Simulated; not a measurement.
# (ZnSe)3(MgS)1 [001] superlattice, started as zinc blende: phonons and vibrational spectra

Task: relax (ZnSe)3(MgS)1 [001] superlattice, started as zinc blende, then find its harmonic phonons.

Program: an electronic-structure code. Level of theory: DFT PBE, scalar-relativistic, plane waves, PAW. Results are calculated unless marked as measured.

The structure was built from a prototype and need not be the compound's stable phase.

### Step 1. Starting point

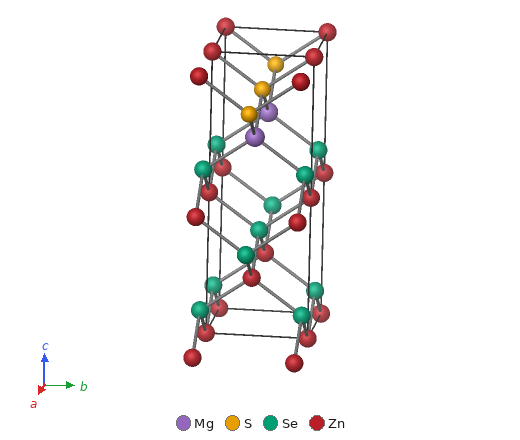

Start, viewed slightly off an axis; magnesium purple, sulfur orange, selenium teal, zinc red. 2×1×1 cells are drawn. Some periodic images of atoms are drawn too.

### Step 2. Rough relaxation

The start is far from rest, so a relaxation with loose tolerances brings it close first.

The input, input.yaml:

```yaml
crystal:
  lattice:
    - [2.82875, 2.82875, 0.0]
    - [-2.82875, 2.82875, 0.0]
    - [0.0, 0.0, 11.315]
  atoms:
    - { symbol: Mg, position: [0.5, 0.5, 0.75] }
    - { symbol: S, position: [0.0, 0.5, 0.875] }
    - { symbol: Se, position: [0.5, 1.0, 0.125] }
    - { symbol: Se, position: [0.0, 0.5, 0.375] }
    - { symbol: Se, position: [0.5, 1.0, 0.625] }
    - { symbol: Zn, position: [0.0, 0.0, 0.0] }
    - { symbol: Zn, position: [0.5, 0.5, 0.25] }
    - { symbol: Zn, position: [0.0, 0.0, 0.5] }
kpoints:
  mp_grid: { grid: [6, 6, 2] }
hamiltonian:
  xc: pbe
scf:
  occupations: { method: gaussian, width: 0.1 }
output:
  forces: true
  stress: true
  eigenvalues: true
relax:
  adjacent_minimum: "off"
  f_tol: 0.05
  max_steps: 80
  cell: { stress_tol: 0.5 }
```

Run with:

```
> dft run input.yaml --threads 8 --pin off --max-ram 14336MiB --backend cpu --events-out ev --progress --plain --runs-dir out
```

Numbers of over 12 decimals in the logs are rounded to 6 here.

The log of the run:

```text
The last accepted step is kept in <dir> (removed where the run ends without a failure and the disk answers)
Engine: dft, aarch64-unknown-linux-gnu
Pseudopotentials: kind: paw
Pseudopotential: Mg, paw, valence charge 10, recommended cutoff 420 eV (normal), Mg.paw
Pseudopotential: S, paw, valence charge 6, recommended cutoff 420 eV (normal), S.paw
[...]
- [0, 0, 11.445775]
  atoms:
    - { symbol: Mg, position: [0.500000, 0.5, 0.760557] }
    - { symbol: S, position: [0, 0.500000, 0.883432] }
    - { symbol: Se, position: [0.500000, 1.000000, 0.121139] }
    - { symbol: Se, position: [0, 0.500000, 0.371592] }
    - { symbol: Se, position: [0.500000, 1.000000, 0.622139] }
    - { symbol: Zn, position: [0, 0, -0.00325614] }
    - { symbol: Zn, position: [0.500000, 0.5, 0.246886] }
    - { symbol: Zn, position: [0, 0, 0.497512] }
[key lines of the parts left out:]
SCF converged after 7 iterations
Free energy (F): -29197.175393 eV
Fermi energy:    6.374116 eV
P = ⅓ Tr σ = 0.0213 GPa (0.213 kbar)
```

The job ended after 18 s (8 threads of Arm Neoverse V2, shared host; peak memory 0.89 GiB; 2.3 min of CPU time).

The steps of the relaxation:

```
step  energy less that of the first step (eV)  largest force component (eV/Å)  pressure (GPa)  volume (Å³)
   1                                   0.0000                          0.8956            2.34       181.08
   2                                  -0.1434                          0.1571            0.37       186.49
   3                                  -0.1475                          0.0192            0.02       187.59
  4*                                  -0.1492                          0.0191            0.02       187.59
```

Relaxation steps marked * repeat the geometry before them on a plane-wave basis chosen anew for their cell, so energy and pressure can jump there.

Forces are held to the 4 operations that the run works with; a distortion that breaks them can't arise in this run.

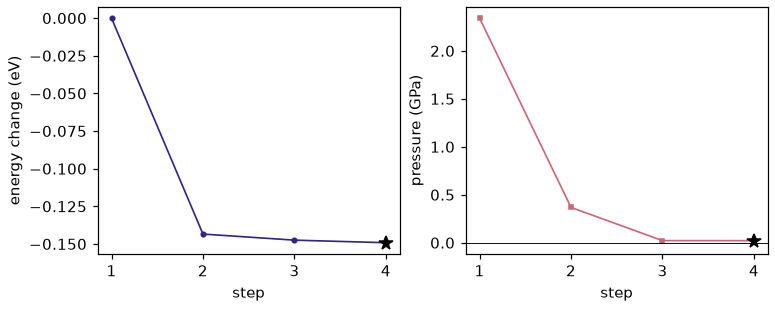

Energy and pressure along the relaxation. Stars mark steps on a basis chosen anew.

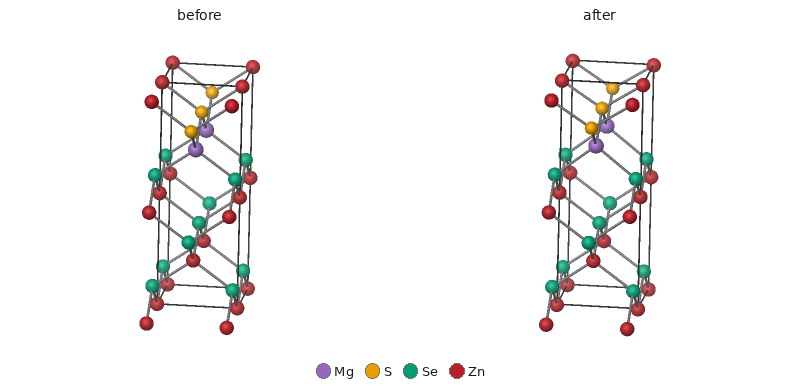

The structure before and after the relaxation, drawn at the same scale.

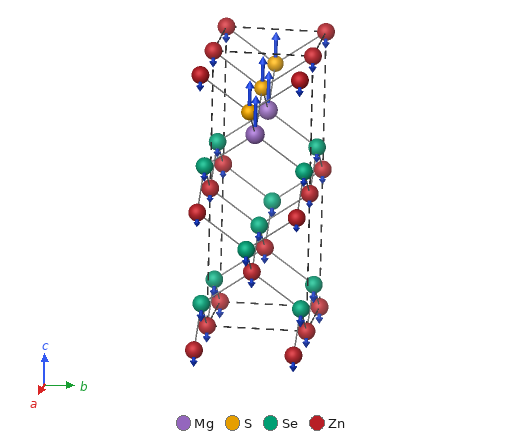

Displacements in the relaxation, exaggerated, measured against the changing cell; the longest in the cell stands for 0.12 Å. 2×1×1 cells are drawn. Some periodic images of atoms are drawn too.

| conventional cell, symmetrised | before | after | change |
| --- | --- | --- | --- |
| a (Å) | 4.000 | 4.041 | +1.0 % |
| b (Å) | 4.000 | 4.056 | +1.4 % |
| c (Å) | 11.315 | 11.446 | +1.2 % |
| volume (Å³/atom) | 22.64 | 23.45 | +3.6 % |

The atoms that moved most (Å, as changes of fractional coordinates times the final cell):

| atom | dx | dy | dz | length |
| --- | --- | --- | --- | --- |
| Mg1 | 0.000 | 0.000 | 0.121 | 0.121 |
| S2 | 0.000 | 0.000 | 0.097 | 0.097 |
| Se3 | 0.000 | 0.000 | -0.044 | 0.044 |
| Se4 | 0.000 | 0.000 | -0.039 | 0.039 |
| Zn6 | 0.000 | 0.000 | -0.037 | 0.037 |
| Zn7 | 0.000 | 0.000 | -0.036 | 0.036 |
| Se5 | 0.000 | 0.000 | -0.033 | 0.033 |
| Zn8 | 0.000 | 0.000 | -0.028 | 0.028 |

Numbers from this step:

```yaml
pressure: 0.02126 GPa
gap_on_the_k_mesh: 1.513 eV
volume_per_atom: 23.45 Å³
direct_gap_on_mesh: 1.513 eV
```

In this step the volume went from 22.64 to 23.45 Å³/atom.

### Step 3. Bringing the structure to rest

The cell and atoms are relaxed, since residual forces and stress would shift the frequencies.

The input, input.yaml:

```yaml
crystal:
  lattice:
    - [2.8678812504, 2.8678812504, 0.0]
    - [-2.8574728298, 2.8574728298, 0.0]
    - [0.0, 0.0, 11.4457747355]
  atoms:
    - { symbol: Mg, position: [0.5, 0.5, 0.7605566901] }
    - { symbol: S, position: [0.0, 0.5, 0.8834321065] }
    - { symbol: Se, position: [0.5, 1.0, 0.1211385958] }
    - { symbol: Se, position: [0.0, 0.5, 0.3715916923] }
    - { symbol: Se, position: [0.5, 1.0, 0.6221392238] }
    - { symbol: Zn, position: [0.0, 0.0, -0.0032561402] }
    - { symbol: Zn, position: [0.5, 0.5, 0.2468857504] }
    - { symbol: Zn, position: [0.0, 0.0, 0.4975120813] }
kpoints:
  mp_grid: { grid: [6, 6, 2] }
hamiltonian:
  xc: pbe
scf:
  occupations: { method: gaussian, width: 0.02 }
output:
  forces: true
  stress: true
  eigenvalues: true
relax:
  adjacent_minimum: "off"
  f_tol: 0.005
  max_steps: 80
  cell: { stress_tol: 0.05 }
```

The log of the run:

```text
[...]
Crystal: 8 atoms, lattice volume = 187.594 Å³
Basis set: ecut = 420 eV, 3679 PW (Γ), exchange–correlation on 60×60×160 points (8 copies of the dense FFT grid, shifted against one another)
Bands: 60, of which v1, the nominal top of the filled ones, is band 50 counted from 1 (49 counted from 0)
Symmetry: 4 space group operations
[...]
k-points: 32 of 72
[...]
- [-2.857579, 2.857579, 0]
    - [0, 0, 11.450461]
  atoms:
    - { symbol: Mg, position: [0.5, 0.5, 0.760536] }
    - { symbol: S, position: [0, 0.5, 0.883606] }
    - { symbol: Se, position: [0.500000, 1.0, 0.121248] }
    - { symbol: Se, position: [0, 0.5, 0.371530] }
    - { symbol: Se, position: [0.500000, 1.0, 0.622099] }
    - { symbol: Zn, position: [0, 0, -0.00336506] }
    - { symbol: Zn, position: [0.5, 0.5, 0.246841] }
    - { symbol: Zn, position: [0, 0, 0.497505] }
[key lines of the parts left out:]
SCF converged after 4 iterations
Free energy (F): -29197.175435 eV
Fermi energy:    6.369596 eV
P = ⅓ Tr σ = -0.0012 GPa (-0.012 kbar)
```

Run time: 17 s. Hardware: 8 threads; peak memory 0.88 GiB.

Little changed from the start: no atom moved by 0.005 Å and no cell edge by 0.1 %.

Numbers from this step:

* pressure: -0.001186 GPa
* gap on the k-mesh: 1.509 eV
* volume per atom: 23.46 Å³
* direct gap on mesh: 1.509 eV

In this step the volume went from 23.45 to 23.46 Å³/atom.

### Step 4. Tight relaxation

Phonons need a cell at rest on their own settings, so the relaxation is repeated with tight tolerances on forces and stress on the k mesh and occupations of the first response run.

The input, input.yaml:

```yaml
crystal:
  lattice:
    - [2.8677189515, 2.8677189515, 0.0]
    - [-2.8575786364, 2.8575786364, 0.0]
    - [0.0, 0.0, 11.4504612721]
  atoms:
    - { symbol: Mg, position: [0.5, 0.5, 0.7605357261] }
    - { symbol: S, position: [0.0, 0.5, 0.883605789] }
    - { symbol: Se, position: [0.5, 1.0, 0.1212484506] }
    - { symbol: Se, position: [0.0, 0.5, 0.3715301386] }
    - { symbol: Se, position: [0.5, 1.0, 0.6220988063] }
    - { symbol: Zn, position: [0.0, 0.0, -0.0033650606] }
    - { symbol: Zn, position: [0.5, 0.5, 0.2468414118] }
    - { symbol: Zn, position: [0.0, 0.0, 0.4975047383] }
kpoints:
  mp_grid: { grid: [8, 8, 2] }
hamiltonian:
  xc: pbe
scf:
  occupations: { method: fixed }
output:
  forces: true
  stress: true
  eigenvalues: true
relax:
  adjacent_minimum: "off"
  f_tol: 0.001
  max_steps: 60
  cell: { stress_tol: 0.01 }
```

The log of the run:

```text
[...]
Crystal: 8 atoms, lattice volume = 187.667 Å³
Basis set: ecut = 420 eV, 3679 PW (Γ), exchange–correlation on 60×60×160 points (8 copies of the dense FFT grid, shifted against one another)
Bands: 60, of which v1, the nominal top of the filled ones, is band 50 counted from 1 (49 counted from 0)
Symmetry: 4 space group operations
[...]
k-points: 50 of 128
[...]
- [-2.856637, 2.856637, 0]
    - [0, 0, 11.456895]
  atoms:
    - { symbol: Mg, position: [0.500000, 0.5, 0.760526] }
    - { symbol: S, position: [0, 0.5, 0.883613] }
    - { symbol: Se, position: [0.500000, 1.000000, 0.121265] }
    - { symbol: Se, position: [0, 0.5, 0.371538] }
    - { symbol: Se, position: [0.500000, 1.000000, 0.622096] }
    - { symbol: Zn, position: [0, 0, -0.00336842] }
    - { symbol: Zn, position: [0.500000, 0.5, 0.246836] }
    - { symbol: Zn, position: [0, 0, 0.497494] }
[key lines of the parts left out:]
SCF converged after 5 iterations
Free energy (F): -29197.180520 eV
Fermi energy:    5.615962 eV
P = ⅓ Tr σ = 0.0002 GPa (0.002 kbar)
```

It took 28 s on 8 threads; peak memory 0.99 GiB; 3.6 min of CPU time.

Little changed from the start: no atom moved by 0.005 Å and no cell edge by 0.1 %.

Numbers from this step:

| Item | Value |
| --- | --- |
| pressure | 1.54e-4 GPa |
| gap on the k-mesh | 1.510 eV |
| direct gap on mesh | 1.510 eV |

The largest force component left is 0.38 meV/Å and the pressure is 0.000 GPa, within the tolerances set. The cell now holds 23.46 Å³/atom.

(Continued in part 2 of 3.)

[Logs are printed without paths, hosts, clocks, repeated set-up lines and the standing remarks that a program may print on its own settings, such as how far it seeks lower states.]

[Hosts, paths, dates, database ids (printed as entryN), source tags and the programs' standing remarks are cut or masked in the printed files.]
